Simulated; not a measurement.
**What a change does: single-point calculation on WNH₃O₃**

System: WNH₃O₃ (WN(OH)3).
Method of run 1: RKS PBE0-D4/def2-TZVP.

The geometry comes from this level: r2SCAN-D4/def2-SVP. Text and figures count atoms from 1; the logs count them from 0 in places.

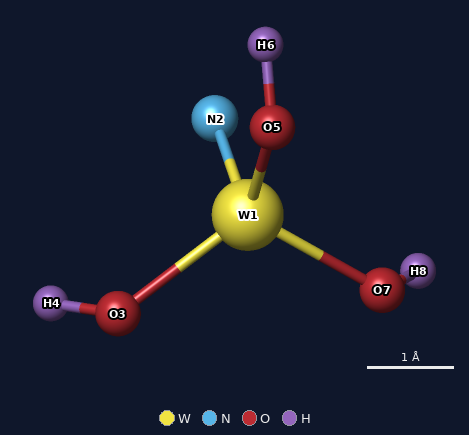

**Figure 1.** The structure as given in the input (ball-and-stick view, seen at a tilt; atoms are numbered from 1 in the order of the input). Sticks mark near contacts.

## Input, run 1
```yaml
crystal:
  periodic: [false, false, false]
  atoms:
    - {symbol: W, position_ang: [-0.000922, -0.001442, -0.076320]}
    - {symbol: N, position_ang: [0.022013, 0.028338, 1.599660]}
    - {symbol: O, position_ang: [1.773657, 0.418098, -0.611356]}
    - {symbol: H, position_ang: [2.476856, 0.596944, 0.027004]}
    - {symbol: O, position_ang: [-1.269946, 1.318228, -0.585609]}
    - {symbol: H, position_ang: [-1.752957, 1.847561, 0.062836]}
    - {symbol: O, position_ang: [-0.527389, -1.767310, -0.541005]}
    - {symbol: H, position_ang: [-0.721312, -2.440427, 0.124790]}
basis:
  gaussian: {orbitals: def2-TZVP, initial_orbitals: start.molden}
hamiltonian: {xc: pbe0, dispersion: d4}
scf: {omitted_lower_state_checks: [starts]}
output: {orbitals: {seedname: orbitals}}
```

Command:
```bash
dft run in.yaml --threads 4 --pin off --events-out ev --progress --plain --max-ram 3916MiB
```

Hardware: 4 threads of Arm Neoverse V2, 23 GiB of memory available, shared host.

## Output (run 1)
```
Functional definition: PBE0
  parameter a = 0.25
  parameter kappa = 0.804
  parameter beta = 0.06672455060314922
  exchange = (1 - a)*pbe_x(kappa = kappa, mu = beta*pi^2/3) + a*exact_x
  correlation = pbe_c(beta = beta)
these checks for a lower state are left out or cut short: starts
1140 factors; their error is unknown
mean field evaluation 1: about -9500.1689 eV, gradient 1.8e2 eV
mean field evaluation 2: about -9504.5167 eV, gradient 4.7e0 eV
mean field evaluation 4: about -9504.6094 eV, gradient 3.3e-1 eV
mean field evaluation 8: about -9504.6095 eV, gradient 1.2e-5 eV
mean field -9504.60948544 eV, -349.2879561344 hartree, gradient 1.2e-5 eV, S^2 0.000000; 0 other end points of the search recorded, 0 dependent functions left out
reference -9504.60951335 eV, -349.2879571599 hartree; 24, 24 occupied and 158, 158 virtual orbitals, 1140 factors
Total energy: -9504.75689261 eV, -349.2933732477 hartree
Checks for a lower state left out: starts
```

The input of run 2 differs as follows (lines with − go, lines with + come):
```diff
-  gaussian: {orbitals: def2-TZVP, initial_orbitals: start.molden}
+  gaussian: {orbitals: def2-TZVPD, initial_orbitals: start.molden}
```

How does run 2 compare with run 1?

The total energy of run 2 is 2.5 kcal/mol lower, which measures the change of settings and not a stability. The LUMO goes from −0.94 to −1.04 eV. The basis functions go from 182 to 227.

## Output (run 2)
```
Functional definition: PBE0
  parameter a = 0.25
  parameter kappa = 0.804
  parameter beta = 0.06672455060314922
  exchange = (1 - a)*pbe_x(kappa = kappa, mu = beta*pi^2/3) + a*exact_x
  correlation = pbe_c(beta = beta)
these checks for a lower state are left out or cut short: starts
1300 factors; their error is unknown
mean field evaluation 1: about -9504.5708 eV, gradient 5.9e0 eV
mean field evaluation 2: about -9504.6796 eV, gradient 1.4e-1 eV
mean field evaluation 4: about -9504.7183 eV, gradient 3.4e-4 eV
mean field -9504.71825968 eV, -349.2919535138 hartree, gradient 1.9e-5 eV, S^2 0.000000; 0 other end points of the search recorded, 0 dependent functions left out
reference -9504.71831209 eV, -349.2919554398 hartree; 24, 24 occupied and 203, 203 virtual orbitals, 1300 factors
Total energy: -9504.86569135 eV, -349.2973715276 hartree
Checks for a lower state left out: starts
```

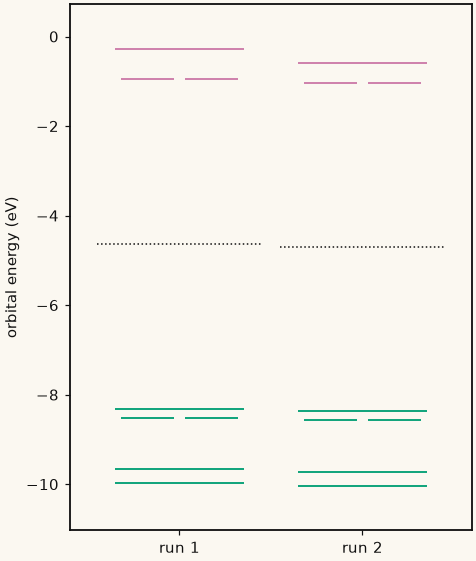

**Figure 2.** The five highest filled and three lowest empty orbital energies of the two runs; the dotted lines part filled from empty levels. The HOMO–LUMO gap is 7.38 eV in run 1 and 7.33 eV in run 2.

## The two runs side by side

| quantity | run 1 | run 2 |
| --- | --- | --- |
| outcome | converged | converged |
| total energy (hartree) | −349.293373 | −349.297372 |
| HOMO (eV) | −8.32 | −8.36 |
| LUMO (eV) | −0.94 | −1.04 |
| basis functions | 182 | 227 |
| wall time (shared host) | 1.8 s | 3 s |
